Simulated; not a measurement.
**SnSe: from a guess to a relaxed structure**

The task: take a trial cell of SnSe to zero force and stress, then test the end with a random kick.

Method: DFT PBE, scalar-relativistic, plane waves, PAW.

## Step 1: Starting point

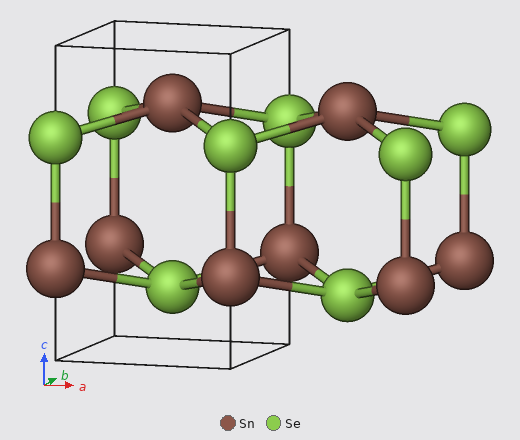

The starting structure, seen slightly off an axis (tin brown, selenium green). 2×1×1 cells are drawn. Atoms on the faces are drawn again on the opposite ones. The cell drawn here is the conventional one.

Coordinates:

```cif
data_structure
_symmetry_space_group_name_H-M 'I4mm'
_symmetry_Int_Tables_number 107
_cell_length_a 3.6422
_cell_length_b 3.6422
_cell_length_c 6.2746
_cell_angle_alpha 90.000
_cell_angle_beta 90.000
_cell_angle_gamma 90.000
_cell_volume 83.24
loop_
_atom_site_label
_atom_site_type_symbol
_atom_site_symmetry_multiplicity
_atom_site_Wyckoff_symbol
_atom_site_fract_x
_atom_site_fract_y
_atom_site_fract_z
_atom_site_occupancy
Sn1 Sn 2 a 0.00000 0.00000 0.29191 1
Se1 Se 2 a 0.50000 0.50000 0.20809 1
```

Recipe of the guess: 5-connected net, two elements alternating (I4mm, No. 107). Lengths come from tabulated atomic sizes and are only a guess.

## Step 2: A first look at the guess

The input, input.yaml:

```yaml
crystal:
  lattice:
    - [-1.82112079, 1.82112079, 3.13731068]
    - [1.82112079, -1.82112079, 3.13731068]
    - [1.82112079, 1.82112079, -3.13731068]
  atoms:
    - { symbol: Sn, position: [0.29190758, 0.29190758, 0.0] }
    - { symbol: Se, position: [0.70809242, 0.70809242, 0.0] }
basis:
  ecutwfc: 420
kpoints:
  mp_grid: { grid: [6, 6, 6] }
hamiltonian:
  xc: pbe
scf:
  occupations: { method: gaussian, width: 0.1 }
  lower_state_search: "off"
output:
  forces: true
  stress: true
  eigenvalues: true
```

Command:

```
dft run input.yaml --threads 1 --pin off --max-ram 2560MiB --backend cpu --events-out ev --progress --plain --runs-dir out
```

What it wrote, cut to the lines that bear on the results:

```text
[...]
SCF converged after 6 iterations
Free energy (F): -11492.450594 eV
[...]
E sigma→0 (E₀):  -11492.447541 eV
Entropy (-TS):   -0.006107 eV (-3.054 meV/atom)
Fermi energy:    14.364018 eV
[...]
--- Forces (eV/Å), atoms counted from 1 ---
  atom   1  Sn    -0.00000000     0.00000000    -0.47640206
  atom   2  Se     0.00000000     0.00000000     0.47642435
[...]
--- Stress (GPa, compression-positive) ---
       44.284769       0.000000      -0.000000
        0.000000      44.284769       0.000000
       -0.000000       0.000000      18.702793
  P = ⅓ Tr σ = 35.7574 GPa (357.574 kbar)
--- Band table (eV; the first three rows and the last of 30) ---
  k-point 0: bands = ["-34.9875", "-34.9785", "-34.9785", "-34.9737", "-34.9681", "-8.2210", "-8.1926", "-8.1666", "-8.1453", "-8.1453", "-2.8063", "9.9549", "10.2077", "10.2077", "10.7699", "15.8115", "18.1552", "18.1552", "18.2734"]
[...]
```

Wall time 2.6 s (1 thread of Arm Neoverse V1, shared host); peak memory 0.32 GiB.

Read-out: pressure 35.8 GPa, largest force 0.48 eV/Å, gap on this mesh none (metal). A guess like this is first relaxed loosely on the coarse mesh.

## Step 3: Rough relaxation on the coarse mesh

input.yaml: that of step 2 with these lines changed.

```diff
@@ -21 +21,6 @@
   eigenvalues: true
+relax:
+  adjacent_minimum: "off"
+  f_tol: 0.04
+  max_steps: 70
+  cell: { stress_tol: 0.4 }
```

Command:

```
dft run input.yaml --threads 1 --pin off --max-ram 2560MiB --backend cpu --events-out ev --progress --plain --runs-dir out
```

What it wrote:

```text
Warning: RAYON_NUM_THREADS=1 ignored (pool sized by the plan → 1); use --threads N
Engine: dft, aarch64-unknown-linux-gnu
Pseudopotentials: kind: paw
Pseudopotential: Sn, paw, valence charge 14, recommended cutoff 420 eV (normal), Sn.paw
Pseudopotential: Se, paw, valence charge 16, recommended cutoff 420 eV (normal), Se.paw
Functional definition: PBE
  parameter kappa = 0.804
  parameter beta = 0.06672455060314922
  exchange = pbe_x(kappa = kappa, mu = beta*pi^2/3)
  correlation = pbe_c(beta = beta)
Crystal: 2 atoms, lattice volume = 41.619 Å³
Basis set: ecut = 420 eV, 783 PW (Γ), exchange–correlation on 60×60×60 points (8 copies of the dense FFT grid, shifted against one another)
Bands: 19, of which v1, the nominal top of the filled ones, is band 15 counted from 1 (14 counted from 0)
Symmetry: 8 space group operations
Space group: I4mm (ITA 107), of the structure as read, at distance tolerance 3.5e-5 Å
k-points: 30 of 216 (time reversal used)
Non-local potential: Sn, projectors of the file, l = 0: 2, l = 1: 2, l = 2: 2, l = 3: 2
Non-local potential: Se, projectors of the file, l = 0: 2, l = 1: 2, l = 2: 3, l = 3: 1
PAW form: soft (Blöchl's): semilocal exchange-correlation on the pseudo side does not see the compensation charge
PAW one-centre angular grid: Sn, 590 points (default); XC on 64 Gauss nodes
PAW one-centre angular grid: Se, 590 points (default); XC on 64 Gauss nodes
Initial density: superposition of atomic densities (neutral atoms: chi_scale 0, normalization atom), corrected by the library's trained network
Initial wavefunctions: pseudopotential atomic-orbital guess
Functional: x = pbe(κ = 0.804, μ = 0.2195149727645171), c = pbe(β = 0.06672455060314922)
SCF iter   1: F=—  HF=-11492.452784 eV  |F-HF|=—  |Δ(HF+E_count)|=         —  Δρ=2.96e-3  dr2=5.21e-3  ethr=1.77e-3  ⟨swp⟩=5.5  Hψ=2779  notcnv=0
preconditioner: auto → none  [insulator: Δε(μ)=0.575 eV  Ē_g=18.657 eV  σ=0.100 eV  W_gap=0.66  n_scr=14 (ndim 8)  ℏωp=25.7 eV  f_vac=0.000  D(μ)=1.21/eV (n_scr^D=10)  ε∞_Penn≈2.9]
SCF iter   2: F=—  HF=-11492.450552 eV  |F-HF|=—  |Δ(HF+E_count)|=   2.23e-3  Δρ=1.15e-3  dr2=4.33e-4  ethr=1.74e-5  ⟨swp⟩=2.8  Hψ=1203  notcnv=0
SCF iter   3: F=—  HF=-11492.450560 eV  |F-HF|=—  |Δ(HF+E_count)|=   7.99e-6  Δρ=4.28e-4  dr2=4.96e-5  ethr=1.44e-6  ⟨swp⟩=2.6  Hψ=1006  notcnv=0
SCF iter   4: F=—  HF=-11492.450591 eV  |F-HF|=—  |Δ(HF+E_count)|=   3.12e-5  Δρ=9.89e-5  dr2=2.36e-6  ethr=1.65e-7  ⟨swp⟩=2.0  Hψ=730  notcnv=0
SCF iter   5: F=—  HF=-11492.450594 eV  |F-HF|=—  |Δ(HF+E_count)|=   2.59e-6  Δρ=3.74e-5  dr2=4.25e-7  ethr=7.88e-9  ⟨swp⟩=2.0  Hψ=871  notcnv=0
SCF iter   6: F=-11492.450594 eV  HF=-11492.450594 eV  |F-HF|=6.02e-9  |Δ(HF+E_count)|=   2.13e-7  Δρ=5.17e-6  dr2=6.59e-9  ethr=3.33e-10  ⟨swp⟩=6.0  Hψ=2613  notcnv=0
SCF 1 converged in 6 iterations: F = -11492.450594 eV  dr2 = 6.59e-9
relax step   1: F+E_penalty+E_count = -11492.45059431 eV  Δ(F+E_penalty+E_count) = +0.000e0 eV  max|allowed force component| = 4.764e-1 eV/Å  Δτ_max = 0.0000 Å  P = +35.757 GPa  Ω = 41.619 Å³  (6 SCF iters, dr2 threshold 1.00e-7 eV, accepted)
Crystal: 2 atoms, lattice volume = 46.701 Å³
Basis set: ecut = 420 eV, 903 PW (Γ), exchange–correlation on 60×60×60 points (8 copies of the dense FFT grid, shifted against one another)
Initial density: handed on by an earlier stage of this run
Initial wavefunctions: those handed on with the density
iter 1 solved again at ethr=4.66e-5 eV; its pass at ethr=3.10e-3 eV (dr2=1.40e-2 eV) is discarded
SCF iter   1: F=—  HF=-11493.417460 eV  |F-HF|=—  |Δ(HF+E_count)|=         —  Δρ=4.67e-3  dr2=1.37e-2  ethr=4.66e-5  ⟨swp⟩=1.0  Hψ=3916  notcnv=0
preconditioner: auto → none  [insulator: Δε(μ)=0.306 eV  Ē_g=18.054 eV  σ=0.100 eV  W_gap=0.97  n_scr=14 (ndim 8)  ℏωp=24.3 eV  f_vac=0.004  D(μ)=0.12/eV (n_scr^D=0)  ε∞_Penn≈2.8]
SCF iter   2: F=—  HF=-11493.415102 eV  |F-HF|=—  |Δ(HF+E_count)|=   2.36e-3  Δρ=2.07e-3  dr2=2.57e-3  ethr=4.56e-5  ⟨swp⟩=2.7  Hψ=895  notcnv=0
SCF iter   3: F=—  HF=-11493.414980 eV  |F-HF|=—  |Δ(HF+E_count)|=   1.22e-4  Δρ=4.82e-4  dr2=1.28e-4  ethr=8.56e-6  ⟨swp⟩=2.0  Hψ=702  notcnv=0
SCF iter   4: F=—  HF=-11493.414942 eV  |F-HF|=—  |Δ(HF+E_count)|=   3.85e-5  Δρ=1.18e-4  dr2=4.60e-6  ethr=4.27e-7  ⟨swp⟩=2.0  Hψ=1018  notcnv=0
SCF iter   5: F=—  HF=-11493.414945 eV  |F-HF|=—  |Δ(HF+E_count)|=   2.57e-6  Δρ=3.15e-5  dr2=2.43e-7  ethr=1.53e-8  ⟨swp⟩=2.0  Hψ=872  notcnv=0
SCF iter   6: F=-11493.414945 eV  HF=-11493.414945 eV  |F-HF|=2.94e-9  |Δ(HF+E_count)|=   1.90e-7  Δρ=7.48e-6  dr2=1.66e-8  ethr=6.67e-10  ⟨swp⟩=6.8  Hψ=2889  notcnv=0
SCF 2 converged in 6 iterations: F = -11493.414945 eV  dr2 = 1.66e-8
relax step   2: F+E_penalty+E_count = -11493.41494473 eV  Δ(F+E_penalty+E_count) = -9.644e-1 eV  max|allowed force component| = 2.546e-1 eV/Å  Δτ_max = 0.0233 Å  P = +18.549 GPa  Ω = 46.701 Å³  energy of the carried Pulay correction = -1.838e-3 eV  (6 SCF iters, dr2 threshold 2.00e-7 eV, accepted)
Crystal: 2 atoms, lattice volume = 51.141 Å³
Basis set: ecut = 420 eV, 1007 PW (Γ), exchange–correlation on 60×60×60 points (8 copies of the dense FFT grid, shifted against one another)
iter 1 solved again at ethr=5.72e-5 eV; its pass at ethr=3.10e-3 eV (dr2=1.72e-2 eV) is discarded
SCF iter   1: F=—  HF=-11493.921346 eV  |F-HF|=—  |Δ(HF+E_count)|=         —  Δρ=4.58e-3  dr2=1.69e-2  ethr=5.72e-5  ⟨swp⟩=2.0  Hψ=4107  notcnv=0
preconditioner: auto → none  [insulator: Δε(μ)=0.589 eV  Ē_g=17.659 eV  σ=0.100 eV  W_gap=1.00  n_scr=14 (ndim 8)  ℏωp=23.2 eV  f_vac=0.014  D(μ)=0.00/eV (n_scr^D=0)  ε∞_Penn≈2.7]
SCF iter   2: F=—  HF=-11493.916503 eV  |F-HF|=—  |Δ(HF+E_count)|=   4.84e-3  Δρ=1.71e-3  dr2=1.58e-3  ethr=5.62e-5  ⟨swp⟩=2.0  Hψ=974  notcnv=0
SCF iter   3: F=—  HF=-11493.916231 eV  |F-HF|=—  |Δ(HF+E_count)|=   2.73e-4  Δρ=7.01e-4  dr2=2.76e-4  ethr=5.27e-6  ⟨swp⟩=2.0  Hψ=1020  notcnv=0
SCF iter   4: F=—  HF=-11493.916246 eV  |F-HF|=—  |Δ(HF+E_count)|=   1.55e-5  Δρ=1.82e-4  dr2=1.50e-5  ethr=9.21e-7  ⟨swp⟩=2.0  Hψ=703  notcnv=0
SCF iter   5: F=—  HF=-11493.916249 eV  |F-HF|=—  |Δ(HF+E_count)|=   3.24e-6  Δρ=5.76e-5  dr2=1.19e-6  ethr=4.99e-8  ⟨swp⟩=2.0  Hψ=1020  notcnv=0
SCF iter   6: F=-11493.916250 eV  HF=-11493.916250 eV  |F-HF|=2.26e-9  |Δ(HF+E_count)|=   3.49e-7  Δρ=1.44e-5  dr2=5.99e-8  ethr=6.67e-10  ⟨swp⟩=7.8  Hψ=3223  notcnv=0
SCF 3 converged in 6 iterations: F = -11493.916250 eV  dr2 = 5.99e-8
relax step   3: F+E_penalty+E_count = -11493.91624967 eV  Δ(F+E_penalty+E_count) = -5.013e-1 eV  max|allowed force component| = 1.677e-1 eV/Å  Δτ_max = 0.0386 Å  P = +8.150 GPa  Ω = 51.141 Å³  energy of the carried Pulay correction = -3.280e-3 eV  (6 SCF iters, dr2 threshold 2.00e-7 eV, accepted)
[... 11 lines left out ...]
relax step   4: F+E_penalty+E_count = -11494.14122289 eV  Δ(F+E_penalty+E_count) = -2.250e-1 eV  max|allowed force component| = 7.665e-2 eV/Å  Δτ_max = 0.0832 Å  P = +2.196 GPa  Ω = 53.748 Å³  energy of the carried Pulay correction = -4.066e-3 eV  (6 SCF iters, dr2 threshold 2.00e-7 eV, accepted)
[... 11 lines left out ...]
relax step   5: F+E_penalty+E_count = -11494.16510433 eV  Δ(F+E_penalty+E_count) = -2.388e-2 eV  max|allowed force component| = 4.477e-2 eV/Å  Δτ_max = 0.0425 Å  P = +0.445 GPa  Ω = 54.687 Å³  energy of the carried Pulay correction = -4.338e-3 eV  (6 SCF iters, dr2 threshold 2.00e-7 eV, accepted)
[... 9 lines left out ...]
relax step   6: F+E_penalty+E_count = -11494.16598954 eV  Δ(F+E_penalty+E_count) = -8.852e-4 eV  max|allowed force component| = 2.939e-2 eV/Å  Δτ_max = 0.0020 Å  P = +0.228 GPa  Ω = 54.895 Å³  energy of the carried Pulay correction = -4.398e-3 eV  (5 SCF iters, dr2 threshold 2.00e-7 eV, accepted)
[... 9 lines left out ...]
relax step   7: F+E_penalty+E_count = -11494.16668619 eV  Δ(F+E_penalty+E_count) = -6.967e-4 eV  max|allowed force component| = 2.527e-3 eV/Å  Δτ_max = 0.0260 Å  P = +0.019 GPa  Ω = 54.914 Å³  energy of the carried Pulay correction = -4.403e-3 eV  (5 SCF iters, dr2 threshold 2.00e-7 eV, accepted)
[... 10 lines left out ...]
relax step   8: F+E_penalty+E_count = -11494.17865001 eV  Δ(F+E_penalty+E_count) = -1.196e-2 eV  max|allowed force component| = 2.016e-3 eV/Å  Δτ_max = 0.0000 Å  P = +0.399 GPa  Ω = 54.914 Å³  stress off target by 5.63e-1 GPa  SCF on the basis re-selected at this cell (its energy is not comparable with the rows above)  (6 SCF iters)
[... 9 lines left out ...]
relax step   9: F+E_penalty+E_count = -11494.17937182 eV  Δ(F+E_penalty+E_count) = -7.218e-4 eV  max|allowed force component| = 1.084e-3 eV/Å  Δτ_max = 0.0018 Å  P = -0.009 GPa  Ω = 55.378 Å³  energy of the carried Pulay correction = -6.553e-5 eV  (4 SCF iters, dr2 threshold 2.00e-7 eV, accepted)
iter 1 solved again at ethr=7.51e-8 eV; its pass at ethr=3.10e-3 eV (dr2=2.25e-5 eV) is discarded
SCF iter   1: F=—  HF=-11494.179127 eV  |F-HF|=—  |Δ(HF+E_count)|=         —  Δρ=1.79e-4  dr2=4.56e-7  ethr=7.51e-8  ⟨swp⟩=3.0  Hψ=4288  notcnv=0
preconditioner: auto → none  [insulator: Δε(μ)=0.557 eV  Ē_g=17.367 eV  σ=0.100 eV  W_gap=1.00  n_scr=14 (ndim 8)  ℏωp=22.3 eV  f_vac=0.015  D(μ)=0.00/eV (n_scr^D=0)  ε∞_Penn≈2.7]
SCF iter   2: F=—  HF=-11494.179362 eV  |F-HF|=—  |Δ(HF+E_count)|=   2.34e-4  Δρ=8.94e-5  dr2=1.27e-7  ethr=1.52e-9  ⟨swp⟩=2.6  Hψ=905  notcnv=0
SCF iter   3: F=—  HF=-11494.179439 eV  |F-HF|=—  |Δ(HF+E_count)|=   7.77e-5  Δρ=7.07e-6  dr2=1.40e-8  ethr=4.25e-10  ⟨swp⟩=2.0  Hψ=716  notcnv=0
SCF iter   4: F=-11494.179440 eV  HF=-11494.179440 eV  |F-HF|=5.97e-10  |Δ(HF+E_count)|=   3.45e-7  Δρ=1.00e-6  dr2=1.21e-9  ethr=4.27e-12  ⟨swp⟩=3.6  Hψ=2394  notcnv=0
SCF 10 converged in 4 iterations: F = -11494.179440 eV  dr2 = 1.21e-9
relax step  10: F+E_penalty+E_count = -11494.17943965 eV  Δ(F+E_penalty+E_count) = -6.783e-5 eV  max|allowed force component| = 1.124e-3 eV/Å  Δτ_max = 0.0000 Å  P = -0.009 GPa  Ω = 55.378 Å³  stress off target by 2.56e-2 GPa  SCF on the basis re-selected at this cell (its energy is not comparable with the rows above)  (4 SCF iters)
basis re-selected at this cell: Δ(F+E_penalty+E_count) = -6.783e-5 eV, ΔP = -0.000 GPa vs the last step (what re-selecting the basis moved, of the pressure what is left beyond the Pulay correction that the steps carried, after the strain that the cell walked since its last selection, with what the two solves' SCF thresholds leave and, on support functions, any second-order correction that the steps lacked; it is no measure of the basis error at this ecutwfc). This SCF's stress stands 2.56e-2 GPa from its target on what of the cell is left free (relax.cell.stress_tol is 4.00e-1 GPa) and its largest allowed force component is 1.12e-3 eV/Å (relax.f_tol is 4.00e-2 eV/Å): within both
SCF converged after 4 iterations
Free energy (F): -11494.179440 eV
Harris-Foulkes:  -11494.179440 eV  (|F-HF|=5.97e-10)
Internal energy: -11494.179439 eV  (E = F + TS)
E sigma→0 (E₀):  -11494.179439 eV
Entropy (-TS):   -0.000001 eV (-0.000 meV/atom)
Fermi energy:    9.117985 eV
--- Per-component energies (eV) ---
  E_band       = -482.648772
  E_kinetic    = 302.691133
  E_local      = -3350.625151  (includes V_loc(G=0)·N_el)
  E_nonlocal   = -628.494852
  E_hartree    = 1759.490343
  E_xc         = -487.345907
  E_vxc        = -194.511842  (∫ρ·V_xc dr)
  E_paw        = -6044.102460  (= ΣΔE_a)
  E_vpaw       = -130.689120  (= ΣTr[D̂ρ^β])
  E_aug_tail   = -0.000572  (compensation charges beyond the density's cutoff)
  E_ewald      = -3045.791972
  E_smearing   = -0.000001  (= −TS)
  E_closure    = 0.000000  (closes the sum)
  Σ components = -11494.179440   (vs F -11494.179440, Δ=0.00e0)
--- Forces (eV/Å), atoms counted from 1 ---
  atom   1  Sn    -0.00000000     0.00000000     0.00112413
  atom   2  Se     0.00000000    -0.00000000    -0.00112311
  max |Σ_I F_I| component: 1.02e-6 eV/Å
--- Stress (GPa, compression-positive) ---
       -0.000441       0.000000      -0.000000
        0.000000      -0.000441      -0.000000
       -0.000000      -0.000000      -0.025586
  P = ⅓ Tr σ = -0.0088 GPa (-0.088 kbar)
--- Band table (eV; the first three rows and the last of 30) ---
  k-point 0: bands = ["-38.8108", "-38.8097", "-38.8090", "-38.8090", "-38.8082", "-12.7537", "-12.7528", "-12.7528", "-12.7509", "-12.7508", "-4.9331", "3.7432", "6.6927", "6.6971", "6.6971", "13.0663", "13.0663", "13.0974", "14.7366"]
  k-point 1: bands = ["-38.8108", "-38.8097", "-38.8090", "-38.8089", "-38.8082", "-12.7558", "-12.7543", "-12.7497", "-12.7492", "-12.7487", "-4.6878", "2.8603", "6.2743", "6.2831", "7.9899", "10.4887", "12.8930", "13.0342", "13.6714"]
  k-point 2: bands = ["-38.8108", "-38.8097", "-38.8090", "-38.8089", "-38.8081", "-12.7690", "-12.7574", "-12.7455", "-12.7414", "-12.7407", "-4.1147", "2.2834", "5.4475", "5.5823", "5.7826", "12.2392", "12.5033", "13.6173", "13.7363"]
  k-point 29: bands = ["-38.8109", "-38.8097", "-38.8088", "-38.8088", "-38.8082", "-12.7770", "-12.7597", "-12.7439", "-12.7365", "-12.7365", "-3.7788", "2.7190", "3.6356", "5.2869", "5.2869", "11.9410", "14.1277", "14.1277", "14.7152"]
--- Relaxed structure (8 steps of the walk, 8 accepted, 2 SCFs on fresh bases) ---
  F+E_penalty+E_count = -11494.17943965 eV   max|allowed force component| = 1.124e-3 eV/Å   (the final SCF, on the basis selected at the relaxed cell)
  cell:  # Å, volume = 55.3782 Å³
    - [-2.1374417381395032, 2.1374417381395032, 3.0303346634871313]
    - [2.1374417381395032, -2.1374417381395032, 3.0303346634871313]
    - [2.1374417381395032, 2.1374417381395032, -3.0303346634871313]
  atoms:
    - { symbol: Sn, position: [0.2578476257792168, 0.2578476257792168, -3.3009461416536274e-33] }
    - { symbol: Se, position: [0.7421523742207831, 0.7421523742207831, -8.07828521931882e-33] }
```

It took 32 s on 1 thread of Arm Neoverse V1, shared host; peak memory 0.35 GiB.

The steps of the relaxation:

| step | energy from step 1 (eV/cell) | largest force component (eV/Å) | pressure (GPa) | volume (Å³) |
| --- | --- | --- | --- | --- |
| 1 | 0.0000 | 0.4764 | 35.76 | 41.62 |
| 2 | -0.9644 | 0.2546 | 18.55 | 46.70 |
| 3 | -1.4657 | 0.1677 | 8.15 | 51.14 |
| 4 | -1.6906 | 0.0766 | 2.20 | 53.75 |
| 5 | -1.7145 | 0.0448 | 0.45 | 54.69 |
| 6 | -1.7154 | 0.0294 | 0.23 | 54.90 |
| 7 | -1.7161 | 0.0025 | 0.02 | 54.91 |
| 8 | -1.7281 | 0.0020 | 0.40 | 54.91 |
| 9 | -1.7288 | 0.0011 | -0.01 | 55.38 |
| 10 | -1.7288 | 0.0011 | -0.01 | 55.38 |

Step 1 is the start. Steps 8, 10 each repeat the geometry before them on a plane-wave basis chosen anew, so the energy can jump there without any move.

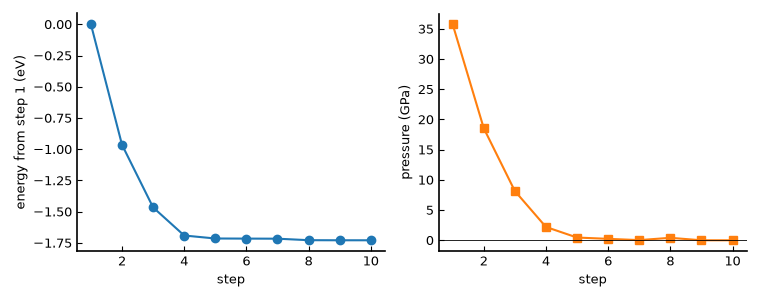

Energy and pressure along the relaxation.

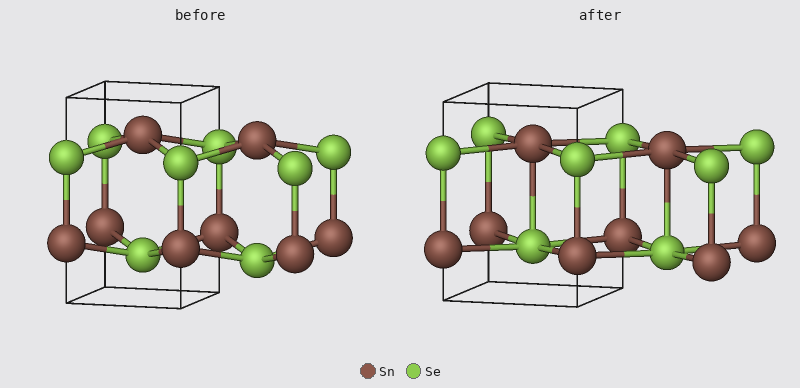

The structure before (left) and after (right) the relaxation, drawn at the same scale.

Lengths and angles in the start's conventional setting:

|  | before | after | change |
| --- | --- | --- | --- |
| a (Å) | 3.642 | 4.275 | +17.4 % |
| b (Å) | 3.642 | 4.275 | +17.4 % |
| c (Å) | 6.275 | 6.061 | -3.4 % |
| volume (Å³/atom) | 20.81 | 27.69 | +33.1 % |
| shortest distance (Å) | 2.611 | 2.935 | +12.4 % |
| space group (0.01 Å) | I4mm | I4mm | same |

The run keeps the 8 symmetry operations of the start, so it could not have lowered the symmetry.

(Continued in part 2 of 4.)
